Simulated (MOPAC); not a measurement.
**Grid calculation of ZnNH$_{3}$**

ZnNH$_{3}$, computed with PM6-D3H4X, closed shell, dispersion D3H4X (MOPAC 23.2.5).

The geometry comes from this level: PBE0-D4/def2-TZVP.

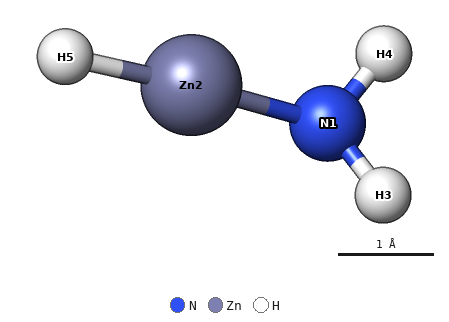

*The input geometry (ball-and-stick view, seen at a tilt; atoms are numbered from 1 in the order of the input). Sticks mark near contacts.*

Bond lengths as drawn: H–N 1.01 Å, H–Zn 1.52 Å and N–Zn 1.72 Å.

The input (calc.mop)
```
STEP2=40 SINGLET POINT2=4 POINT1=3 GNORM=1 STEP1=0.1 PM6-D3H4X THREADS=1 AUX(PRECISION=6)
H3NZn
[NH2][ZnH]
N     0.000000  0    0.000000  0    0.000000  0   0   0   0
Zn    1.717000 -1    0.000000  0    0.000000  0   1   0   0
H     1.009024  1  119.936540  1    0.000000  0   1   2   0
H     1.009061  1  108.639710  1  143.309070  1   1   3   2
H     1.522856  1  160.360340  1 -169.400000 -1   2   4   1
```

Machine: 1 thread of Arm Neoverse N1, 98 GiB of memory available, shared host.

Launched with:
```bash
mopac calc.mop
```

Log
```
MOPAC v23.2.5
PM6-D3H4X CALCULATION RESULTS

 *  PM6-D3H4   - CORRECT DISPERSION AND HYDROGEN BOND TERMS USING THE D3H4 METHOD
 *  SINGLET    - SPIN STATE DEFINED AS A SINGLET
 *  STEP1      - FIRST STEP-SIZE IN GRID =   0.10
 *  STEP2      - SECOND STEP-SIZE IN GRID =  40.00
 *  POINT1     - NUMBER OF ROWS IN GRID =  3
 *  POINT2     - NUMBER OF COLUMNS IN GRID =  4
 *  THREADS=1  - MULTI-THREADING NOT USED
 *  GNORM      - EXIT WHEN GRADIENT NORM DROPS BELOW 1.000
 *  AUX        - OUTPUT AUXILIARY INFORMATION
STEP2=40 SINGLET POINT2=4 POINT1=3 GNORM=1 STEP1=0.1 PM6-D3H4X THREADS=1 AUX(PRECISION=6)
 H3NZn
 [NH2][ZnH]
  ATOM    CHEMICAL      BOND LENGTH      BOND ANGLE     TWIST ANGLE
 NUMBER    SYMBOL       (ANGSTROMS)      (DEGREES)       (DEGREES)
   (I)                     NA:I           NB:NA:I       NC:NB:NA:I       NA    NB    NC
     1       N          0.00000000       0.0000000       0.0000000        0     0     0
     2      Zn          1.71700000  +    0.0000000       0.0000000        1     0     0
     3       H          1.00902400  *  119.9365400  *    0.0000000        1     2     0
     4       H          1.00906100  *  108.6397100  *  143.3090700  *     1     3     2
     5       H          1.52285600  *  160.3603400  * -169.4000000  +     2     4     1

          CARTESIAN COORDINATES

    NO.       ATOM           X           Y           Z

     1         N          0.0000      0.0000      0.0000
     2        Zn          1.7170      0.0000      0.0000
     3         H         -0.5035      0.8744      0.0000
     4         H         -0.5035     -0.6621      0.5713
     5         H          3.2359     -0.0180     -0.1088

           Empirical Formula: H3 N Zn  =     5 atoms

      MOLECULAR POINT GROUP   :   Cs

 SINGLET STATE CALCULATION

      RHF CALCULATION, NO. OF DOUBLY OCCUPIED LEVELS = 5

          DIAGONAL MATRIX USED AS START HESSIAN

 CYCLE:     1 TIME:   0.000 TIME LEFT:  2.00D  GRAD.:    80.316 HEAT:  29.77267
 CYCLE:     2 TIME:   0.000 TIME LEFT:  2.00D  GRAD.:    30.650 HEAT:  25.21220
 CYCLE:     3 TIME:   0.008 TIME LEFT:  2.00D  GRAD.:     7.050 HEAT:  24.09577
 CYCLE:     4 TIME:   0.000 TIME LEFT:  2.00D  GRAD.:     6.311 HEAT:  23.88924
 CYCLE:     5 TIME:   0.000 TIME LEFT:  2.00D  GRAD.:     9.844 HEAT:  23.62986
 CYCLE:     6 TIME:   0.000 TIME LEFT:  2.00D  GRAD.:    11.849 HEAT:  23.30484
 CYCLE:     7 TIME:   0.000 TIME LEFT:  2.00D  GRAD.:     8.607 HEAT:  23.00387
 CYCLE:     8 TIME:   0.000 TIME LEFT:  2.00D  GRAD.:     3.642 HEAT:  22.92556
 CYCLE:     9 TIME:   0.000 TIME LEFT:  2.00D  GRAD.:     2.680 HEAT:  22.90624
 CYCLE:    10 TIME:   0.008 TIME LEFT:  2.00D  GRAD.:     1.017 HEAT:  22.90037
 CYCLE:    11 TIME:   0.000 TIME LEFT:  2.00D  GRAD.:     0.598 HEAT:  22.89810

     GRADIENT =  0.59819 IS LESS THAN CUTOFF =  1.00000

 :         1.71700      -169.40000            22.898102         1   11
 RESTART FILE WRITTEN,      TIME LEFT:  2.00D  GRAD.:     4.705 HEAT:  24.26505
 RESTART FILE WRITTEN,      TIME LEFT:  2.00D  GRAD.:     3.018 HEAT:  24.11958
 RESTART FILE WRITTEN,      TIME LEFT:  2.00D  GRAD.:     2.622 HEAT:  24.09563
 RESTART FILE WRITTEN,      TIME LEFT:  2.00D  GRAD.:     2.283 HEAT:  24.06036
 RESTART FILE WRITTEN,      TIME LEFT:  2.00D  GRAD.:     2.050 HEAT:  24.02995
 RESTART FILE WRITTEN,      TIME LEFT:  2.00D  GRAD.:     1.113 HEAT:  24.00236
 RESTART FILE WRITTEN,      TIME LEFT:  2.00D  GRAD.:     0.403 HEAT:  23.99995

     GRADIENT =  0.40271 IS LESS THAN CUTOFF =  1.00000

 :         1.71700      -129.40000            23.999950         2   10
 RESTART FILE WRITTEN,      TIME LEFT:  2.00D  GRAD.:     7.849 HEAT:  25.99977
 RESTART FILE WRITTEN,      TIME LEFT:  2.00D  GRAD.:     3.470 HEAT:  25.18824
 RESTART FILE WRITTEN,      TIME LEFT:  2.00D  GRAD.:     0.969 HEAT:  25.09161

     GRADIENT =  0.96878 IS LESS THAN CUTOFF =  1.00000

 :         1.71700       -89.40000            25.091522         3    9
 RESTART FILE WRITTEN,      TIME LEFT:  2.00D  GRAD.:     8.338 HEAT:  25.16153
 RESTART FILE WRITTEN,      TIME LEFT:  2.00D  GRAD.:     3.301 HEAT:  23.98481
 RESTART FILE WRITTEN,      TIME LEFT:  2.00D  GRAD.:     1.340 HEAT:  23.96423
 RESTART FILE WRITTEN,      TIME LEFT:  2.00D  GRAD.:     1.013 HEAT:  23.95990
 RESTART FILE WRITTEN,      TIME LEFT:  2.00D  GRAD.:     0.890 HEAT:  23.95617

     GRADIENT =  0.88965 IS LESS THAN CUTOFF =  1.00000

 :         1.71700       -49.40000            23.956170         4    8
 RESTART FILE WRITTEN,      TIME LEFT:  2.00D  GRAD.:     7.241 HEAT:  27.58896
 RESTART FILE WRITTEN,      TIME LEFT:  2.00D  GRAD.:     1.935 HEAT:  27.48275
 RESTART FILE WRITTEN,      TIME LEFT:  2.00D  GRAD.:     1.838 HEAT:  27.47380
 RESTART FILE WRITTEN,      TIME LEFT:  2.00D  GRAD.:     0.625 HEAT:  27.46558

     GRADIENT =  0.62473 IS LESS THAN CUTOFF =  1.00000

 :         1.81700       -49.40000            27.465577         5    7
 RESTART FILE WRITTEN,      TIME LEFT:  2.00D  GRAD.:     6.809 HEAT:  29.14856
 RESTART FILE WRITTEN,      TIME LEFT:  2.00D  GRAD.:     2.538 HEAT:  28.53935
 RESTART FILE WRITTEN,      TIME LEFT:  2.00D  GRAD.:     0.581 HEAT:  28.50845

     GRADIENT =  0.58118 IS LESS THAN CUTOFF =  1.00000

 :         1.81700       -89.40000            28.508452         6    6
 RESTART FILE WRITTEN,      TIME LEFT:  2.00D  GRAD.:     7.159 HEAT:  28.92420
 RESTART FILE WRITTEN,      TIME LEFT:  2.00D  GRAD.:     3.412 HEAT:  27.75966
 RESTART FILE WRITTEN,      TIME LEFT:  2.00D  GRAD.:     3.353 HEAT:  27.60908
 RESTART FILE WRITTEN,      TIME LEFT:  2.00D  GRAD.:     2.454 HEAT:  27.54648
 RESTART FILE WRITTEN,      TIME LEFT:  2.00D  GRAD.:     2.162 HEAT:  27.51287
 RESTART FILE WRITTEN,      TIME LEFT:  2.00D  GRAD.:     1.772 HEAT:  27.50411
 RESTART FILE WRITTEN,      TIME LEFT:  2.00D  GRAD.:     0.362 HEAT:  27.50043

     GRADIENT =  0.36235 IS LESS THAN CUTOFF =  1.00000

 :         1.81700      -129.40000            27.500428         7    5
 RESTART FILE WRITTEN,      TIME LEFT:  2.00D  GRAD.:     2.995 HEAT:  26.88932
 RESTART FILE WRITTEN,      TIME LEFT:  2.00D  GRAD.:     1.751 HEAT:  26.74220
 RESTART FILE WRITTEN,      TIME LEFT:  2.00D  GRAD.:     0.806 HEAT:  26.71794

     GRADIENT =  0.80611 IS LESS THAN CUTOFF =  1.00000

 :         1.81700      -169.40000            26.717958         8    4
 RESTART FILE WRITTEN,      TIME LEFT:  2.00D  GRAD.:     4.847 HEAT:  32.47541
 RESTART FILE WRITTEN,      TIME LEFT:  2.00D  GRAD.:     1.197 HEAT:  32.38393
 RESTART FILE WRITTEN,      TIME LEFT:  2.00D  GRAD.:     4.891 HEAT:  32.33976
 RESTART FILE WRITTEN,      TIME LEFT:  2.00D  GRAD.:     1.207 HEAT:  32.31771
 RESTART FILE WRITTEN,      TIME LEFT:  2.00D  GRAD.:     0.897 HEAT:  32.30725

     GRADIENT =  0.89666 IS LESS THAN CUTOFF =  1.00000

 :         1.91700      -169.40000            32.307254         9    3
 RESTART FILE WRITTEN,      TIME LEFT:  2.00D  GRAD.:     2.771 HEAT:  32.82834
 RESTART FILE WRITTEN,      TIME LEFT:  2.00D  GRAD.:     2.229 HEAT:  32.77179
 RESTART FILE WRITTEN,      TIME LEFT:  2.00D  GRAD.:     0.817 HEAT:  32.71993

     GRADIENT =  0.81732 IS LESS THAN CUTOFF =  1.00000

 :         1.91700      -129.40000            32.719941        10    2
 RESTART FILE WRITTEN,      TIME LEFT:  2.00D  GRAD.:     5.157 HEAT:  34.06187
 RESTART FILE WRITTEN,      TIME LEFT:  2.00D  GRAD.:     3.553 HEAT:  33.72526
 RESTART FILE WRITTEN,      TIME LEFT:  2.00D  GRAD.:     0.895 HEAT:  33.67988

     GRADIENT =  0.89515 IS LESS THAN CUTOFF =  1.00000

 :         1.91700       -89.40000            33.679874        11    1
 RESTART FILE WRITTEN,      TIME LEFT:  2.00D  GRAD.:     6.468 HEAT:  34.40599
 RESTART FILE WRITTEN,      TIME LEFT:  2.00D  GRAD.:     3.985 HEAT:  33.64872
 RESTART FILE WRITTEN,      TIME LEFT:  2.00D  GRAD.:     1.496 HEAT:  33.53157
 RESTART FILE WRITTEN,      TIME LEFT:  2.00D  GRAD.:     1.447 HEAT:  33.50469
 RESTART FILE WRITTEN,      TIME LEFT:  2.00D  GRAD.:     2.722 HEAT:  33.45636
 RESTART FILE WRITTEN,      TIME LEFT:  2.00D  GRAD.:     6.265 HEAT:  33.36846
 RESTART FILE WRITTEN,      TIME LEFT:  2.00D  GRAD.:    12.845 HEAT:  33.29665
 RESTART FILE WRITTEN,      TIME LEFT:  2.00D  GRAD.:    14.303 HEAT:  33.00596
 RESTART FILE WRITTEN,      TIME LEFT:  2.00D  GRAD.:     5.153 HEAT:  32.77905
 RESTART FILE WRITTEN,      TIME LEFT:  2.00D  GRAD.:     2.421 HEAT:  32.70064
 RESTART FILE WRITTEN,      TIME LEFT:  2.00D  GRAD.:     0.762 HEAT:  32.68746

     GRADIENT =  0.76226 IS LESS THAN CUTOFF =  1.00000

 :         1.91700       -49.40000            32.687456        12    0

       FIRST VARIABLE   SECOND VARIABLE FUNCTION
 :         1.71700      -169.40000       22.898102
 STEP2=40 SINGLET POINT2=4 POINT1=3 GNORM=1 STEP1=0.1 PM6-D3H4X THREADS=1 AUX(PRECISION=6)
 H3NZn
 [NH2][ZnH]
  N     0.00000000 +0    0.0000000 +0    0.0000000 +0     0     0     0
 Zn     1.71700000 -1    0.0000000 +0    0.0000000 +0     1     0     0
  H     1.02284577 +1  124.8140584 +1    0.0000000 +0     1     2     0
  H     1.02356510 +1  110.8608156 +1  176.2824191 +1     1     3     2
  H     1.65777454 +1  159.5620437 +1 -169.4000000 -1     2     4     1

       FIRST VARIABLE   SECOND VARIABLE FUNCTION
 :         1.71700      -129.40000       23.999950
 STEP2=40 SINGLET POINT2=4 POINT1=3 GNORM=1 STEP1=0.1 PM6-D3H4X THREADS=1 AUX(PRECISION=6)
 H3NZn
 [NH2][ZnH]
  N     0.00000000 +0    0.0000000 +0    0.0000000 +0     0     0     0
 Zn     1.71700000 -1    0.0000000 +0    0.0000000 +0     1     0     0
  H     1.02638917 +1  122.9671728 +1    0.0000000 +0     1     2     0
  H     1.02018581 +1  110.1678918 +1  170.1070409 +1     1     3     2
  H     1.65865645 +1  164.9778582 +1 -129.4000000 -1     2     4     1

       FIRST VARIABLE   SECOND VARIABLE FUNCTION
 :         1.71700       -89.40000       25.091522
 STEP2=40 SINGLET POINT2=4 POINT1=3 GNORM=1 STEP1=0.1 PM6-D3H4X THREADS=1 AUX(PRECISION=6)
 H3NZn
 [NH2][ZnH]
  N     0.00000000 +0    0.0000000 +0    0.0000000 +0     0     0     0
 Zn     1.71700000 -1    0.0000000 +0    0.0000000 +0     1     0     0
  H     1.02761585 +1  121.6926996 +1    0.0000000 +0     1     2     0
  H     1.01605354 +1  110.0739842 +1  178.3107882 +1     1     3     2
  H     1.65964676 +1  179.5049840 +1  -89.4000000 -1     2     4     1

       FIRST VARIABLE   SECOND VARIABLE FUNCTION
 :         1.71700       -49.40000       23.956170
 STEP2=40 SINGLET POINT2=4 POINT1=3 GNORM=1 STEP1=0.1 PM6-D3H4X THREADS=1 AUX(PRECISION=6)
 H3NZn
 [NH2][ZnH]
  N     0.00000000 +0    0.0000000 +0    0.0000000 +0     0     0     0
 Zn     1.71700000 -1    0.0000000 +0    0.0000000 +0     1     0     0
  H     1.02653439 +1  122.7132141 +1    0.0000000 +0     1     2     0
  H     1.02122528 +1  110.4218772 +1 -170.6115373 +1     1     3     2
  H     1.65859627 +1  164.7988742 +1  130.6000000 -1     2     4     1

       FIRST VARIABLE   SECOND VARIABLE FUNCTION
 :         1.81700      -169.40000       26.717958
 STEP2=40 SINGLET POINT2=4 POINT1=3 GNORM=1 STEP1=0.1 PM6-D3H4X THREADS=1 AUX(PRECISION=6)
 H3NZn
 [NH2][ZnH]
  N     0.00000000 +0    0.0000000 +0    0.0000000 +0     0     0     0
 Zn     1.81700000 -1    0.0000000 +0    0.0000000 +0     1     0     0
  H     1.01584705 +1  123.8677302 +1    0.0000000 +0     1     2     0
  H     1.01540804 +1  112.1642804 +1  172.2657116 +1     1     3     2
  H     1.66039456 +1  160.6889827 +1 -169.4000000 -1     2     4     1

       FIRST VARIABLE   SECOND VARIABLE FUNCTION
 :         1.81700      -129.40000       27.500428
 STEP2=40 SINGLET POINT2=4 POINT1=3 GNORM=1 STEP1=0.1 PM6-D3H4X THREADS=1 AUX(PRECISION=6)
 H3NZn
 [NH2][ZnH]
  N     0.00000000 +0    0.0000000 +0    0.0000000 +0     0     0     0
 Zn     1.81700000 -1    0.0000000 +0    0.0000000 +0     1     0     0
  H     1.01983760 +1  121.5923173 +1    0.0000000 +0     1     2     0
  H     1.01604896 +1  111.1784731 +1  161.1199542 +1     1     3     2
  H     1.66136662 +1  164.4718158 +1 -129.4000000 -1     2     4     1

       FIRST VARIABLE   SECOND VARIABLE FUNCTION
 :         1.81700       -89.40000       28.508452
 STEP2=40 SINGLET POINT2=4 POINT1=3 GNORM=1 STEP1=0.1 PM6-D3H4X THREADS=1 AUX(PRECISION=6)
 H3NZn
 [NH2][ZnH]
  N     0.00000000 +0    0.0000000 +0    0.0000000 +0     0     0     0
 Zn     1.81700000 -1    0.0000000 +0    0.0000000 +0     1     0     0
  H     1.02068327 +1  121.2185468 +1    0.0000000 +0     1     2     0
  H     1.01231755 +1  110.8064270 +1 -167.3370526 +1     1     3     2
  H     1.66240357 +1  176.6467938 +1   90.6000000 -1     2     4     1

       FIRST VARIABLE   SECOND VARIABLE FUNCTION
 :         1.81700       -49.40000       27.465577
 STEP2=40 SINGLET POINT2=4 POINT1=3 GNORM=1 STEP1=0.1 PM6-D3H4X THREADS=1 AUX(PRECISION=6)
 H3NZn
 [NH2][ZnH]
  N     0.00000000 +0    0.0000000 +0    0.0000000 +0     0     0     0
 Zn     1.81700000 -1    0.0000000 +0    0.0000000 +0     1     0     0
  H     1.01928523 +1  121.8434808 +1    0.0000000 +0     1     2     0
  H     1.01529423 +1  111.5348694 +1 -162.3198053 +1     1     3     2
  H     1.66201521 +1  164.1827596 +1  130.6000000 -1     2     4     1

       FIRST VARIABLE   SECOND VARIABLE FUNCTION
 :         1.91700      -169.40000       32.307254
 STEP2=40 SINGLET POINT2=4 POINT1=3 GNORM=1 STEP1=0.1 PM6-D3H4X THREADS=1 AUX(PRECISION=6)
 H3NZn
 [NH2][ZnH]
  N     0.00000000 +0    0.0000000 +0    0.0000000 +0     0     0     0
 Zn     1.91700000 -1    0.0000000 +0    0.0000000 +0     1     0     0
  H     1.01267928 +1  121.1049642 +1    0.0000000 +0     1     2     0
  H     1.01261858 +1  112.5150334 +1  154.5728084 +1     1     3     2
  H     1.66374426 +1  161.1013619 +1 -169.4000000 -1     2     4     1

       FIRST VARIABLE   SECOND VARIABLE FUNCTION
 :         1.91700      -129.40000       32.719941
 STEP2=40 SINGLET POINT2=4 POINT1=3 GNORM=1 STEP1=0.1 PM6-D3H4X THREADS=1 AUX(PRECISION=6)
 H3NZn
 [NH2][ZnH]
  N     0.00000000 +0    0.0000000 +0    0.0000000 +0     0     0     0
 Zn     1.91700000 -1    0.0000000 +0    0.0000000 +0     1     0     0
  H     1.01758190 +1  119.3178624 +1    0.0000000 +0     1     2     0
  H     1.01455155 +1  111.2325690 +1  149.4949845 +1     1     3     2
  H     1.66447258 +1  164.2931429 +1 -129.4000000 -1     2     4     1

       FIRST VARIABLE   SECOND VARIABLE FUNCTION
 :         1.91700       -89.40000       33.679874
 STEP2=40 SINGLET POINT2=4 POINT1=3 GNORM=1 STEP1=0.1 PM6-D3H4X THREADS=1 AUX(PRECISION=6)
 H3NZn
 [NH2][ZnH]
  N     0.00000000 +0    0.0000000 +0    0.0000000 +0     0     0     0
 Zn     1.91700000 -1    0.0000000 +0    0.0000000 +0     1     0     0
  H     1.01951953 +1  118.1721145 +1    0.0000000 +0     1     2     0
  H     1.01210820 +1  110.5587473 +1  149.2290673 +1     1     3     2
  H     1.66501277 +1  173.3781097 +1  -89.4000000 -1     2     4     1

       FIRST VARIABLE   SECOND VARIABLE FUNCTION
 :         1.91700       -49.40000       32.687456
 STEP2=40 SINGLET POINT2=4 POINT1=3 GNORM=1 STEP1=0.1 PM6-D3H4X THREADS=1 AUX(PRECISION=6)
 H3NZn
 [NH2][ZnH]
  N     0.00000000 +0    0.0000000 +0    0.0000000 +0     0     0     0
 Zn     1.91700000 -1    0.0000000 +0    0.0000000 +0     1     0     0
  H     1.01663226 +1  119.4948753 +1    0.0000000 +0     1     2     0
  H     1.01374902 +1  111.4395660 +1 -148.4422444 +1     1     3     2
  H     1.66398726 +1  163.4135173 +1  130.6000000 -1     2     4     1

          HORIZONTAL: VARYING SECOND PARAMETER,
          VERTICAL:   VARYING FIRST PARAMETER

          WHOLE OF GRID, SUITABLE FOR PLOTTING

        -169.400-129.400 -89.400 -49.400
   1.717  22.898  24.000  25.092  23.956
   1.817  26.718  27.500  28.508  27.466
   1.917  32.307  32.720  33.680  32.687

 *                    *
 * JOB ENDED NORMALLY *
 *                    *

 TOTAL JOB TIME:             0.09 SECONDS

 == MOPAC DONE ==
```

Key numbers

- outcome: converged
- basis functions: 11
- peak memory: 0.071 GiB

Notes

MOPAC's energies along a path are heats of formation.
